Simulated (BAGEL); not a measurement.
**B3LYP/6-31G(d) (density fitting with cc-pvqz-jkfit, spherical functions) run of GeSiH4O2 (SMILES [OH][Ge][O][SiH3])**

What is the energy change on altering one bond length of GeSiH4O2 at B3LYP/6-31G* (density fitting with cc-pvqz-jkfit, spherical functions)? 

The calculation is run with BAGEL 1.2.2.

## Step 1: The molecule

GeSiH4O2: 8 atoms, total charge 0, spin state singlet. As SMILES, `[OH][Ge][O][SiH3]`. The shape is that of a PBE0-D4/def2-TZVP optimisation. This is one conformer, not always the lowest.

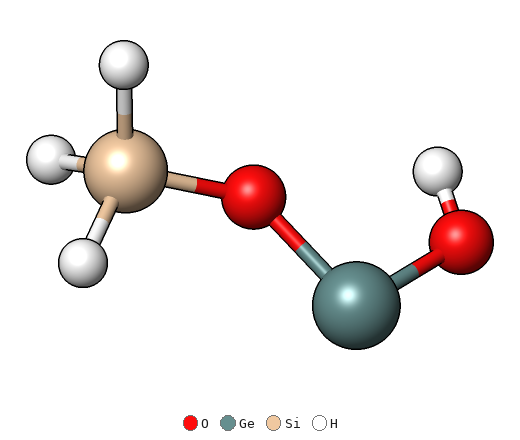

The structure, seen from a chosen angle (oxygen red, germanium teal, silicon light orange, hydrogen white).

## Step 2: A single-point energy at B3LYP/6-31G(d) (density fitting with cc-pvqz-jkfit, spherical functions)

Input file job.json:

```json
{ "bagel": [

{
  "title": "molecule",
  "basis": "6-31gs.json",
  "df_basis": "cc-pvqz-jkfit",
  "angstrom": true,
  "geometry": [
    { "atom": "O", "xyz": [       1.410100,       2.505300,       0.149500 ] },
    { "atom": "Ge", "xyz": [       1.623900,       0.902600,      -0.581400 ] },
    { "atom": "O", "xyz": [       0.084300,       0.200200,       0.031000 ] },
    { "atom": "Si", "xyz": [      -0.715100,      -1.229100,      -0.056600 ] },
    { "atom": "H", "xyz": [       0.587200,       2.577300,       0.646600 ] },
    { "atom": "H", "xyz": [      -2.046000,      -1.018000,      -0.682500 ] },
    { "atom": "H", "xyz": [       0.048600,      -2.214700,      -0.872700 ] },
    { "atom": "H", "xyz": [      -0.900800,      -1.780800,       1.310300 ] }
  ]
},

{ "title": "ks", "xc_func": "b3lyp" },

{ "title": "print", "file": "orbitals.molden", "orbitals": true }

]}
```

The basis set 6-31G* is read from a file made from the Basis Set Exchange's data (not shown).

On the command line:

```console
$ BAGEL_NUM_THREADS=1 BAGEL job.json > job.out
```

The log of the run:

```text
* using 1 threads per process

  ===============================================================
  ===============================================================

  *** Geometry ***

  { "atom" : "O", "xyz" : [      2.664703,      4.734331,      0.282514 ] },
  { "atom" : "Ge", "xyz" : [      3.068726,      1.705667,     -1.098687 ] },
  { "atom" : "O", "xyz" : [      0.159304,      0.378323,      0.058582 ] },
  { "atom" : "Si", "xyz" : [     -1.351343,     -2.322662,     -0.106958 ] },
  { "atom" : "H", "xyz" : [      1.109647,      4.870391,      1.221897 ] },
  { "atom" : "H", "xyz" : [     -3.866380,     -1.923741,     -1.289738 ] },
  { "atom" : "H", "xyz" : [      0.091841,     -4.185176,     -1.649164 ] },
  { "atom" : "H", "xyz" : [     -1.702265,     -3.365224,      2.476108 ] },

  Number of auxiliary basis functions:      782

  Since a DF basis is specified, we compute 2- and 3-index integrals:
    o Being stored without compression. Storage requirement is 0.046 GB

  Number of basis functions:       86
  Number of electrons      :       66

    * METHOD: MOLECULE                             0.83

  *** Kohn-Sham DFT ***

    * Removing 13399 points whose weight is below 1.00e-10
    * Grid points: 105849

  === Nuclear Repulsion ===
   339.7826885601

       - DIIS with orbital gradients will be used.

  === KS iteration (b3lyp / 6-31gs.json) ===
      0      -2423.22841333          0.13182165           0.66
      1      -2183.33235820          0.20441992           0.62
      2      -2278.12683934          0.13486300           0.63
      3      -2403.68404556          0.15482044           0.63
      4      -2510.99733006          0.10821014           0.63
      5      -2423.70865422          0.19350637           0.63
      6      -2423.03120895          0.19160167           0.64
      7      -2415.71200188          0.20983677           0.65
      8      -2468.35996859          0.16904809           0.65
      9      -2517.40314672          0.05009322           0.65
     10      -2510.72069831          0.10574738           0.66
     11      -2518.96815078          0.02415256           0.65
     12      -2518.81935956          0.02772731           0.65
     13      -2519.09386860          0.01343487           0.64
     14      -2519.16569004          0.00601206           0.64
     15      -2519.17646005          0.00366842           0.63
     16      -2519.18338817          0.00017481           0.63
     17      -2519.18340645          0.00004046           0.62
     18      -2519.18340698          0.00001280           0.62
     19      -2519.18340704          0.00000203           0.62
     20      -2519.18340704          0.00000030           0.62
     21      -2519.18340704          0.00000006           0.60
     22      -2519.18340704          0.00000003           0.61
     23      -2519.18340704          0.00000002           0.61
     24      -2519.18340704          0.00000001           0.61
    * SCF iteration converged.

    * Permanent dipole moment:
           (    0.192859,     0.260655,    -0.011007) a.u.

    * METHOD: KS                                  16.34

    * METHOD: PRINT                                0.02

  ===============================================================
```

Run time: 17 s. Hardware: 1 thread of Arm Neoverse V1, shared host; peak memory 0.5 GiB.

## Step 3: The distorted shape, same level

Input file calc.json:

```json
{ "bagel": [

{
  "title": "molecule",
  "basis": "6-31gs.json",
  "df_basis": "cc-pvqz-jkfit",
  "angstrom": true,
  "geometry": [
    { "atom": "O", "xyz": [       2.474780,       2.336426,       0.650201 ] },
    { "atom": "Ge", "xyz": [       2.688580,       0.733726,      -0.080699 ] },
    { "atom": "O", "xyz": [       1.148980,       0.031326,       0.531701 ] },
    { "atom": "Si", "xyz": [       0.349580,      -1.397974,       0.444101 ] },
    { "atom": "H", "xyz": [       1.651880,       2.408426,       1.147301 ] },
    { "atom": "H", "xyz": [      -2.046000,      -1.018000,      -0.682500 ] },
    { "atom": "H", "xyz": [       1.113280,      -2.383574,      -0.371999 ] },
    { "atom": "H", "xyz": [       0.163880,      -1.949674,       1.811001 ] }
  ]
},

{
  "title": "ks",
  "xc_func": "b3lyp"
},

{
  "title": "print",
  "file": "orbitals.molden",
  "orbitals": true
}

]}
```

The basis set 6-31G* is read from a file made from the Basis Set Exchange's data (not shown).

On the command line:

```console
$ BAGEL_NUM_THREADS=1 BAGEL calc.json > calc.out
```

The log of the run:

```text
* using 1 threads per process

  ===============================================================
  ===============================================================

  *** Geometry ***

  { "atom" : "O", "xyz" : [      4.676656,      4.415205,      1.228702 ] },
  { "atom" : "Ge", "xyz" : [      5.080680,      1.386541,     -0.152499 ] },
  { "atom" : "O", "xyz" : [      2.171258,      0.059198,      1.004769 ] },
  { "atom" : "Si", "xyz" : [      0.660610,     -2.641788,      0.839229 ] },
  { "atom" : "H", "xyz" : [      3.121601,      4.551266,      2.168085 ] },
  { "atom" : "H", "xyz" : [     -3.866380,     -1.923741,     -1.289738 ] },
  { "atom" : "H", "xyz" : [      2.103794,     -4.504302,     -0.702976 ] },
  { "atom" : "H", "xyz" : [      0.309688,     -3.684350,      3.422296 ] },

  Number of auxiliary basis functions:      782

  Since a DF basis is specified, we compute 2- and 3-index integrals:
    o Being stored without compression. Storage requirement is 0.046 GB

  Number of basis functions:       86
  Number of electrons      :       66

    * METHOD: MOLECULE                             0.81

  *** Kohn-Sham DFT ***

    * Removing 12655 points whose weight is below 1.00e-10
    * Grid points: 106593

  === Nuclear Repulsion ===
   336.0777374552

       - DIIS with orbital gradients will be used.

  === KS iteration (b3lyp / 6-31gs.json) ===
      0      -2422.94377238          0.12651669           0.65
      1      -2188.35227729          0.21090424           0.62
      2      -2279.47602741          0.13451636           0.62
      3      -2400.93171168          0.15345889           0.62
      4      -2510.00997663          0.11070326           0.61
      5      -2428.28664913          0.18983459           0.60
      6      -2427.45008775          0.18514803           0.61
      7      -2424.09783389          0.17785419           0.63
      8      -2468.01188979          0.18090617           0.63
      9      -2507.28745555          0.08001845           0.62
     10      -2503.88459505          0.11210196           0.62
     11      -2518.38675372          0.04223516           0.62
     12      -2518.64603321          0.02846022           0.63
     13      -2518.60622272          0.03157002           0.63
     14      -2518.97677744          0.01028983           0.63
     15      -2519.05102233          0.00410055           0.63
     16      -2519.05651619          0.00289459           0.62
     17      -2519.06602061          0.00075224           0.62
     18      -2519.06632204          0.00021637           0.62
     19      -2519.06631135          0.00024049           0.62
     20      -2519.06634475          0.00006964           0.63
     21      -2519.06634718          0.00001839           0.63
     22      -2519.06634735          0.00000427           0.62
     23      -2519.06634735          0.00000448           0.61
     24      -2519.06634737          0.00000038           0.63
     25      -2519.06634737          0.00000019           0.63
     26      -2519.06634737          0.00000016           0.63
     27      -2519.06634737          0.00000003           0.63
     28      -2519.06634737          0.00000001           0.62
    * SCF iteration converged.

    * Permanent dipole moment:
           (   -0.663216,     0.252853,    -0.333086) a.u.

    * METHOD: KS                                  18.63

    * METHOD: PRINT                                0.02

  ===============================================================
```

Wall time 20 s (1 thread of Arm Neoverse V1, shared host); peak memory 0.5 GiB.

## Step 4: Summary of results

At B3LYP/6-31G* (density fitting with cc-pvqz-jkfit, spherical functions):

| quantity | value |
| --- | --- |
| first shape: total energy | -2519.18341 Eh |
| first shape: dipole moment | 0.82 D |
| first shape: HOMO energy | -7.49 eV |
| first shape: LUMO energy | -1.87 eV |
| first shape: HOMO–LUMO gap | 5.62 eV |
| distorted shape: total energy | -2519.06635 Eh |
| distorted shape: dipole moment | 1.99 D |
| distorted shape: HOMO energy | -6.55 eV |
| distorted shape: LUMO energy | -2.48 eV |
| distorted shape: HOMO–LUMO gap | 4.07 eV |
| energy change with the Si4–H6 bond stretched from 1.486 to 2.674 Å | 3.185 eV |

With the Si4–H6 bond stretched from 1.486 to 2.674 Å the energy rises by 3.19 eV (73 kcal/mol). The first shape isn't relaxed at this level, so the change isn't measured from a minimum. A restricted reference can't describe the breaking bond well at this length.
